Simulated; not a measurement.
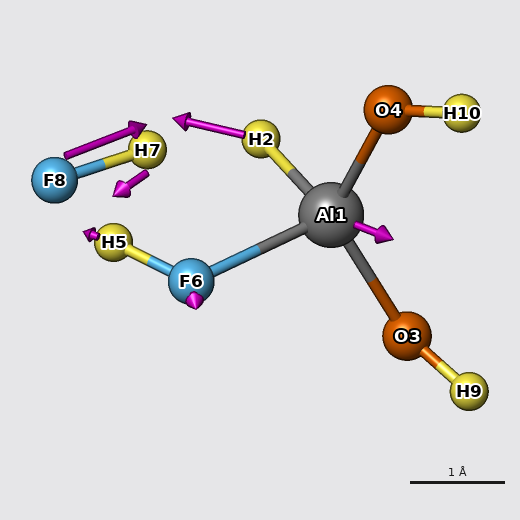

Arrows show the forces on the atoms, 0.6 Å of arrow for 1 eV/Å; forces under a tenth of the largest aren't drawn. Level of theory: PBE0-D4/def2-SVP.

**On which atom is the force largest, and how large is it?**

On F8: 1.74 eV/Å.

**Which bond do the forces act along most?**

H7–F8, now 1.134 Å: the forces pull its atoms together, so a first step downhill shortens it.

List the force components in the frame of the picture (x right, y up, z towards the viewer), in eV/Å.

```
atom     Fx     Fy     Fz
 Al1   0.69  −0.27   0.41
  H2  −1.30   0.31  −0.42
  O3   0.00   0.00  −0.01
  O4  −0.01  −0.01   0.02
  H5  −0.28   0.10  −0.13
  F6   0.05  −0.28   0.35
  H7  −0.61  −0.42   0.54
  F8   1.46   0.57  −0.76
  H9  −0.01   0.01   0.01
 H10   0.01   0.00   0.00
```

Cost: the PBE0-D4/def2-SVP run behind this (10 atoms in its input) needed 2.9 min (wall time) on 4 threads of Intel Xeon at 2.5 GHz. The host was shared, so the time is rough. The program was a development build.
